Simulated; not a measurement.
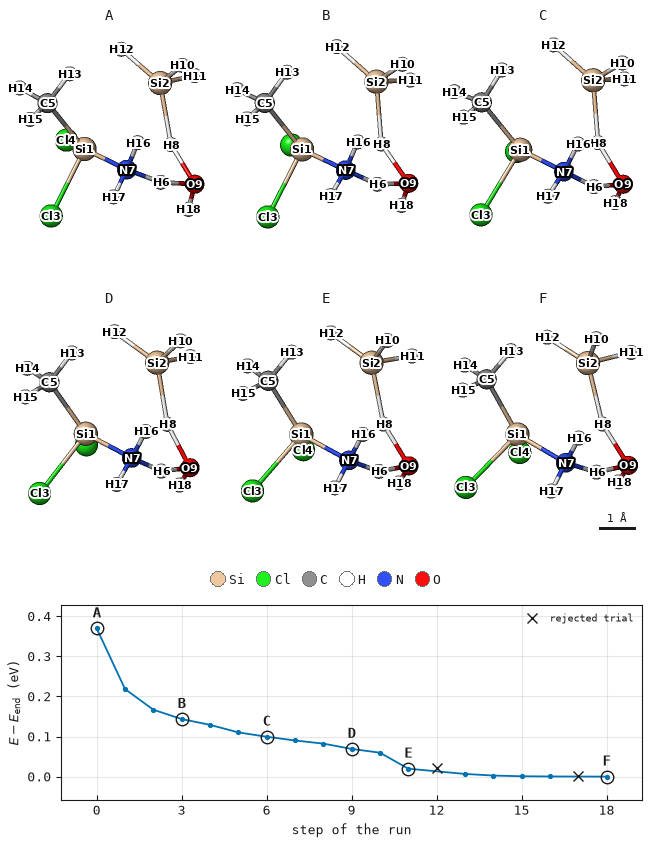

Frames of a constrained relaxation of CH$_{11}$Cl$_{2}$NOSi$_{2}$, marked on the history of the run. A ball-and-stick model, seen at a tilt.

The reaction that was planned forms Si1–N7, H6–O9, Si2–H8 and breaks Si1–Si2, H6–N7, H8–O9 (atoms numbered from 1 in input order).

The calculation used RKS PBE0-D4/def2-SVP.

Input
```yaml
crystal:
  periodic: [false, false, false]
  atoms:
    - {symbol: Si, position_ang: [-1.027400, -0.136500, 0.235900]}
    - {symbol: Si, position_ang: [0.997000, 0.328000, -1.750300]}
    - {symbol: Cl, position_ang: [-2.195500, -1.280600, 1.535700]}
    - {symbol: Cl, position_ang: [-2.214200, -0.603200, -1.456400]}
    - {symbol: C, position_ang: [-1.319300, 1.707900, 0.602000]}
    - {symbol: H, position_ang: [1.023000, -1.331500, 0.932900]}
    - {symbol: N, position_ang: [0.464200, -0.448500, 1.437600]}
    - {symbol: H, position_ang: [0.947000, -1.166100, -0.856200]}
    - {symbol: O, position_ang: [1.490500, -2.139300, -0.065600]}
    - {symbol: H, position_ang: [2.131900, 1.031500, -1.125700]}
    - {symbol: H, position_ang: [1.483400, -0.310700, -2.977800]}
    - {symbol: H, position_ang: [0.108100, 1.390200, -2.224700]}
    - {symbol: H, position_ang: [-0.458800, 2.307500, 0.326600]}
    - {symbol: H, position_ang: [-2.169500, 2.080500, 0.042500]}
    - {symbol: H, position_ang: [-1.521100, 1.874000, 1.656300]}
    - {symbol: H, position_ang: [1.127300, 0.318200, 1.478800]}
    - {symbol: H, position_ang: [0.191100, -0.704400, 2.381900]}
    - {symbol: H, position_ang: [0.942400, -2.916900, -0.173700]}
basis:
  gaussian: {orbitals: def2-SVP}
hamiltonian: {xc: pbe0, dispersion: d4}
relax: {f_tol: 0.04, max_steps: 150, escape_saddle: false, constraints: [{distance: [0, 6]}, {distance: [5, 8]}, {distance: [1, 7]}, {distance: [0, 1]}, {distance: [5, 6]}, {distance: [7, 8]}]}
```

Launched with:
```bash
dft run in.yaml --threads 4 --pin off --events-out ev --progress --plain --max-ram 66560MiB --backend cuda --devices 0, --max-vram 37GiB
```

### What happens along the run?

Over 16 accepted moves (18 points after the start) the energy falls by 0.370 eV. Largest force component left free by the constraints: 1.1 eV/Å at the start, 0.018 eV/Å at the end. The line search rejected the trial steps at points 12, 17 of the run, counted from 0. The atom that moves furthest after the best rigid fit is Cl4 (1.01 Å). Largest moves by element: Cl 1.01 Å, H 0.68 Å, N 0.32 Å, Si 0.28 Å, O 0.27 Å, C 0.27 Å. Some distances before and after: Si1–Cl3 2.089 → 2.137 Å, Si1–Cl4 2.119 → 2.078 Å, Si1–C5 1.903 → 1.866 Å, Si2–H12 1.464 → 1.499 Å. Bond angles that change, for instance: Cl4–Si1–N7 152.8° → 117.2°, C5–Si1–N7 98.9° → 117.1°, Cl4–Si1–C5 106.3° → 122.4°. From step 0 to 3: Cl4 moves most (0.27 Å), energy −0.226 eV. From step 3 to 6: Cl4 moves most (0.29 Å), energy −0.044 eV. From step 6 to 9: Cl3 moves most (0.34 Å), energy −0.030 eV. From step 9 to 11: H10 moves most (0.30 Å), energy −0.049 eV. From step 11 to 18: H10 moves most (0.23 Å), energy −0.020 eV.

| step | E − E(0), eV | largest force component, eV/Å | note |
| --- | --- | --- | --- |
| 0 | 0.0000 | 1.0586 |  |
| 1 | -0.1512 | 0.4657 |  |
| 2 | -0.2027 | 0.2387 |  |
| 3 | -0.2260 | 0.3015 |  |
| 4 | -0.2404 | 0.2030 |  |
| 5 | -0.2592 | 0.3367 |  |
| 6 | -0.2701 | 0.2435 |  |
| 7 | -0.2794 | 0.1257 |  |
| 8 | -0.2872 | 0.1587 |  |
| 9 | -0.3004 | 0.5509 |  |
| 10 | -0.3099 | 0.3827 |  |
| 11 | -0.3498 | 0.1329 |  |
| 12 | -0.3474 | 0.2237 | rejected |
| 13 | -0.3628 | 0.0516 |  |
| 14 | -0.3669 | 0.0755 |  |
| 15 | -0.3686 | 0.0692 |  |
| 16 | -0.3692 | 0.0445 |  |
| 17 | -0.3688 | 0.1001 | rejected |
| 18 | -0.3695 | 0.0179 |  |

Cost: the PBE0-D4/def2-SVP run behind this (18 atoms in its input) needed 40 s (wall time) on one NVIDIA H100 GPU, with 4 threads of AMD EPYC 7R13. The host and GPU were shared, and the program was a development build.
